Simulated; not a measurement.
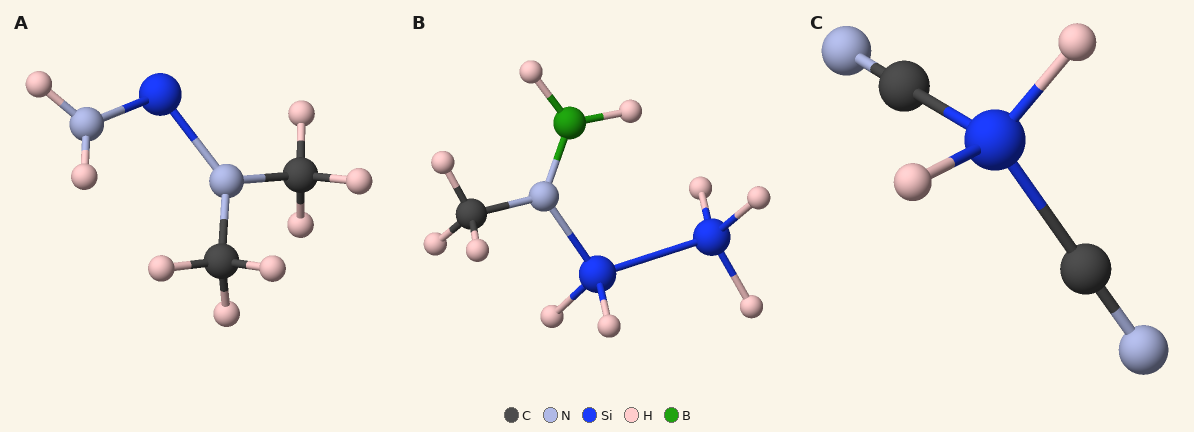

The picture comes from a calculation with the program.

Match each picture to its SMILES.
(1) BN(C)[SiH2][SiH3]
(2) N#C[SiH2]C#N
(3) CN(C)[Si]N

A is (3), B is (1), C is (2).

Time and hardware: 3 timed runs behind this (inputs of 7 to 15 atoms) needed 13 to 41 s of wall time each, on 4 threads of Arm Neoverse V1. The hosts were shared, so the times are rough. The program was a development build.
